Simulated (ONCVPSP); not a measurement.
**Pseudopotential generation for Pb**

- system: lead (Pb, Z = 82), core [Xe] 4f14, reference valence 5d10 6s2 6p2, valence charge 14.
- method: ONCV potential, PBEsol, scalar-relativistic, made with ONCVPSP 4.0.1

**Input**
```
# ATOM AND REFERENCE CONFIGURATION
# atsym  z   nc   nv     iexc    psfile
  Pb 82.00   12    3  -116133      upf
#
#   n    l    f
    1    0    2.00
    2    0    2.00
    2    1    6.00
    3    0    2.00
    3    1    6.00
    3    2   10.00
    4    0    2.00
    4    1    6.00
    4    2   10.00
    4    3   14.00
    5    0    2.00
    5    1    6.00
    5    2   10.00
    6    0    2.00
    6    1    2.00
#
# PSEUDOPOTENTIAL AND OPTIMIZATION
# lmax
    2
#
#   l,   rc,      ep,       ncon, nbas, qcut
    0    1.85    0.00    4    7    3.70
    1    2.30    0.00    5    8    3.30
    2    1.70    0.00    5   10   10.10
#
# LOCAL POTENTIAL
# lloc, lpopt,  rc(5),   dvloc0
    2    5    1.70    0.00
#
# VANDERBILT-KLEINMAN-BYLANDER PROJECTORs
# l, nproj, debl
    0    1    2.30
    1    1    1.90
    2    0    2.20
#
# MODEL CORE CHARGE
# icmod, fcfact, rcfact
    3    2.25    1.35
#
# LOG DERIVATIVE ANALYSIS
# epsh1, epsh2, depsh
   -2.00    5.00    0.02
#
# OUTPUT GRID
# rlmax, drl
    6.00    0.01
#
# TEST CONFIGURATIONS
# ncnf
    4
# nvcnf
#   n    l    f
    3
    5    2   10.00
    6    0    2.00
    6    1    1.00
#
    3
    5    2   10.00
    6    0    2.00
    6    1    0.00
#
    3
    5    2   10.00
    6    0    1.00
    6    1    0.00
#
    3
    5    2   10.00
    6    0    1.00
    6    1    3.00
#
```

Launched with:
```bash
oncvpsp.x < Pb.dat > Pb.out
```

**Log (extracts)**
```
ONCVPSP  (Optimized Norm-Conservinng Vanderbilt PSeudopotential)
scalar-relativistic version 4.0.1

#   n    l    f        energy (Ha)
    1    0    2.00    -3.2379205E+03
    2    0    2.00    -5.7914536E+02
    2    1    6.00    -4.9673924E+02
    3    0    2.00    -1.3901794E+02
    3    1    6.00    -1.1539643E+02
    3    2   10.00    -9.1318287E+01
    4    0    2.00    -3.1460537E+01
    4    1    6.00    -2.3720614E+01
    4    2   10.00    -1.4769915E+01
    4    3   14.00    -4.8853617E+00
    5    0    2.00    -5.2988758E+00
    5    1    6.00    -3.1535426E+00
    5    2   10.00    -7.7766547E-01
    6    0    2.00    -4.4450995E-01
    6    1    2.00    -1.2923283E-01

Reference configufation results
  iterations    23
  all-electron total energy (Ha)   -2.08763193D+04

Begin loop to  construct optimized pseudo wave functions
and semi-local pseudopoentials for all angular momenta

Calculating optimized projector #   1

 for l=   0

    Fraction of norm inside rc  0.303821
    Optimizing pswf for qcut=   3.69 a_B^-1,  ecut=   6.82 Ha
    Residual kinetic energy error=  5.86D-04 Ha
 ERROR pspot:  first pseudo wave function has node,          program will stop
 ERROR pspot: try changing psp parameters for this l
```

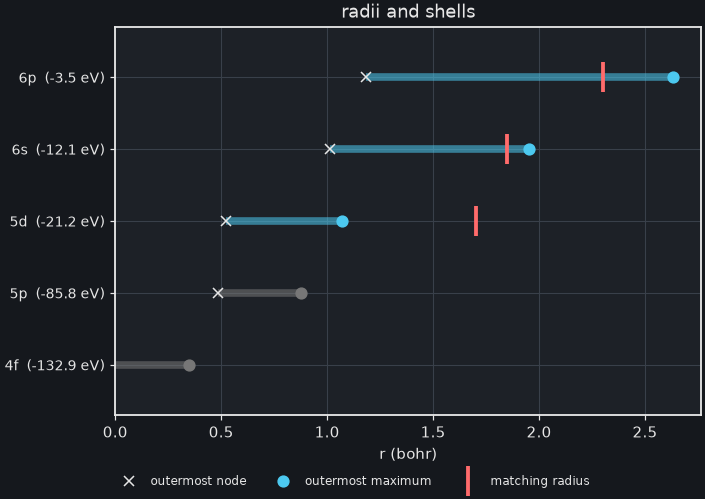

*Outer shells of the all-electron reference atom: each bar runs from the outermost node (or the nucleus) to the outermost maximum of u(r); the tick is the radius chosen for the pseudo-wave. Shells without a tick have no pseudo-wave of their own. Levels, nodes and maxima are from ld1.x, scalar-relativistic.*

- Radii against the shells: 5d: 1.70 bohr, outside the maximum; 6s: 1.85 bohr, between node and maximum; 6p: 2.30 bohr, between node and maximum.

**What the run reported**

```tsv
quantity	value
outcome	ended with an error
hardware	1 CPU thread, shared host
```

**What went wrong**

The generator stopped with the message “ERROR pspot: first pseudo wave function has node, program will stop”. In words: the optimised pseudo-wave of the first projector has a node, so the radial equation cannot be inverted for a potential. It was at work on the s channel when it stopped.

Time and hardware: the ONCVPSP run behind this lasted 0.28 s of wall time on one thread (processor not recorded).
